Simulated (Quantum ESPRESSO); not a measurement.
## Electronic structure of EuF$_{2}$ in real space

Input

```
&CONTROL
  calculation = 'scf'
  prefix = 'pwscf'
  outdir = './tmp'
  pseudo_dir = './pseudo'
  tprnfor = .true.
  disk_io = 'low'
/
&SYSTEM
  ibrav = 0
  nat = 3
  ntyp = 2
  ecutwfc = 55
  ecutrho = 440
  nbnd = 26
  occupations = 'smearing'
  smearing = 'gaussian'
  degauss = 0.00367493
  nspin = 2
  starting_magnetization(1) = 0.4118
  starting_magnetization(2) = 0
  nosym = .true.
/
&ELECTRONS
  conv_thr = 1.2d-07
  electron_maxstep = 120
  mixing_beta = 0.3
  mixing_ndim = 12
  startingpot = 'file'
/
ATOMIC_SPECIES
Eu   151.9640 Eu.paw.z_17.atompaw.wentzcovitch.v1.2.upf
F     18.9984 f_pbe_v1.4.uspp.F.UPF
CELL_PARAMETERS angstrom
   3.5639467600    0.0000000000    0.0000000000
  -1.7819733800    3.0864684300    0.0000000000
   0.0000000000    0.0000000000    5.7493858200
ATOMIC_POSITIONS crystal
Eu     0.0000000000    0.0000000000    0.0000000000
F      0.3333333333    0.6666666667    0.2520000000
F      0.6666666667    0.3333333333    0.7480000000
K_POINTS automatic
4 4 2 0 0 0
HUBBARD {ortho-atomic}
U Eu-4f 4.0
```

Launched as:

```sh
OMP_NUM_THREADS=1 pw.x -in start.in > start.out
cp occup.txt tmp/pwscf.save/occup.txt
OMP_NUM_THREADS=1 pw.x -in pw.in > pw.out
OMP_NUM_THREADS=1 pp.x -in pp_density.in > pp_density.out
OMP_NUM_THREADS=1 pp.x -in pp_potential.in > pp_potential.out
OMP_NUM_THREADS=1 pp.x -in pp_spin.in > pp_spin.out
```

Below, planes, directions and counts refer to the conventional cell (a = 3.56 Å, b = 3.56 Å, c = 5.75 Å, α = 90.00°, β = 90.00°, γ = 120.00°).

Space group P-3m1; a generated structure, not necessarily the stable one; built by placing these elements on a known structure type; not relaxed (largest force 1.5 eV/Å); spin-polarised.

Method: Quantum ESPRESSO Kohn-Sham DFT of a periodic cell, PBE, DFT+U, SSSP 1.3 efficiency PBE in Quantum ESPRESSO.

In a pseudopotential calculation such maps are meaningful between the atoms, not at the nuclei.

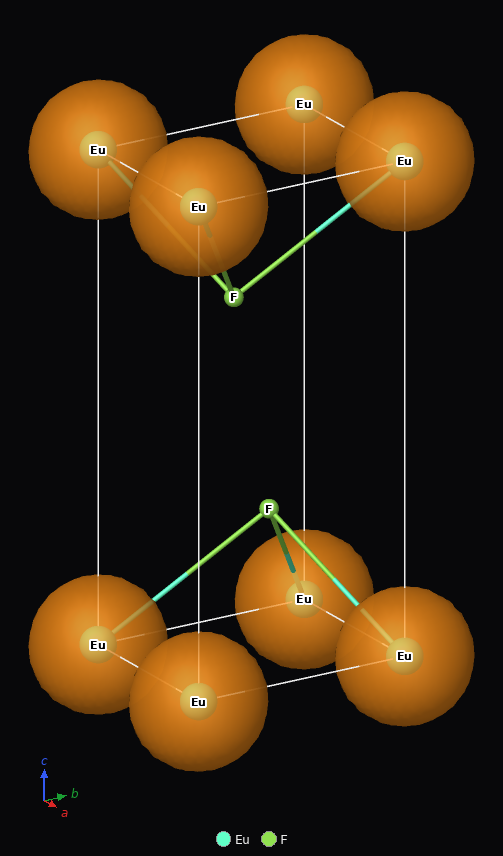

Figure 1. Isosurfaces of the spin density at +0.8 (orange) and −0.8 e/Å³ (purple), seen slightly off an axis. Sticks mark near contacts.

Describe the spin distribution.

Answer. The spin density sits on Eu: +6.7 μB in one cell of 3 atoms: parallel moments, as they must be, since the calculation's own cell holds one magnetic site. The cell of the calculation (3 atoms) carries 7.0 μB of net spin moment. Only one sign reaches the isovalue.

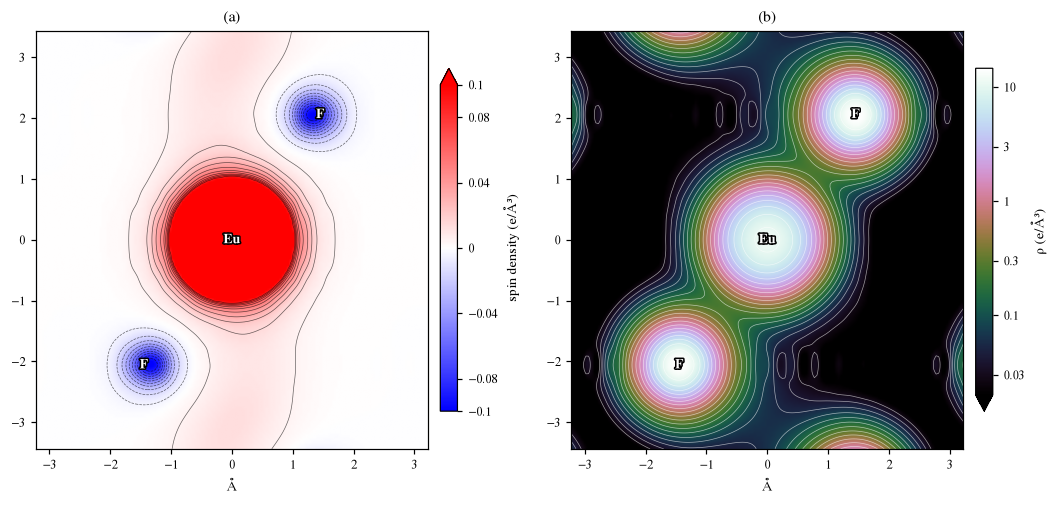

Figure 2. (a) spin density; (b) valence electron density on the (110) plane of the conventional cell.

What do the fields say about this system?

Answer. The section cuts through Eu and F sites. Eu–F (2.52 Å): the density is about 0.28 e/Å³ at the midpoint. The density dies away to nearly zero in the voids.

Does the calculation give a band gap?

Answer. It is gapped, with a Kohn–Sham gap of 1.2 eV on the k-point mesh (the band edges may lie off the mesh, which would make the gap smaller).

The PBE+U single point behind this (3 atoms in its input) took 2.4 min of wall time on one thread of Arm Neoverse V2. The host was shared, so the time is rough. Quantum ESPRESSO was version 7.5.
